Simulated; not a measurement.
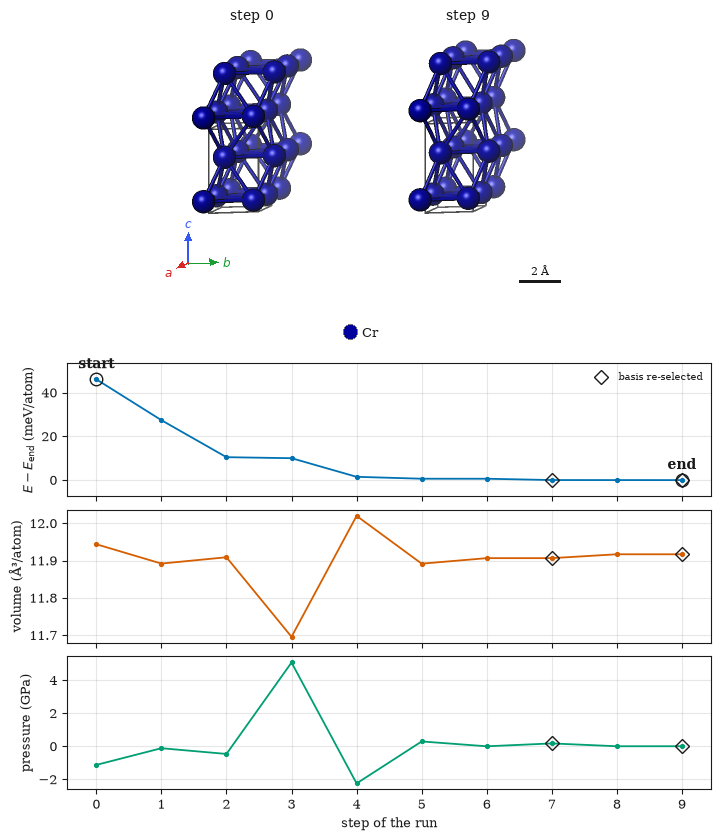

First and last geometry of a relaxation of crystalline Cr (built on the hcp type) (coarse preliminary run), with the history of the run. The picture is a ball-and-stick view of the cell of the calculation, repeated 3 × 2 × 2 with one cell outlined, seen slightly off an axis.

The calculation used DFT PBE, scalar-relativistic, plane waves, PAW. Settings: plane-wave cutoff 420 eV; k-point mesh 8 × 8 × 6; occupations gaussian; smearing width 0.05 eV; collinear spin; cell and atoms relaxed; force threshold 0.03 eV/Å; at most 60 steps.

What do the curves and the structures tell?

Answer. It converged. No atom moves by more than 0.005 Å relative to the cell. The volume changes by −0.2 %, with a = b 2.566 → 2.483 Å (−3.2 %), c 4.190 → 4.463 Å (+6.5 %). Near-neighbour distances that change, for instance: Cr–Cr 2.566 → 2.652 Å, Cr–Cr 2.566 → 2.483 Å. The space group stays P6_3/mmc (No. 194). Over 7 accepted moves (9 points after the start) the energy falls by 46.1 meV per atom. All forces vanish by symmetry, so only the cell relaxes. Pressure: −1.12 GPa at the start and 0.01 GPa at the end. At 2 points the geometry stayed and the basis and grid were re-selected for the new cell (energy shift of 0.6 meV per atom at most each time). The program noted that the starting moments weren't kept. The run took roughly 40 core-seconds on a shared host.
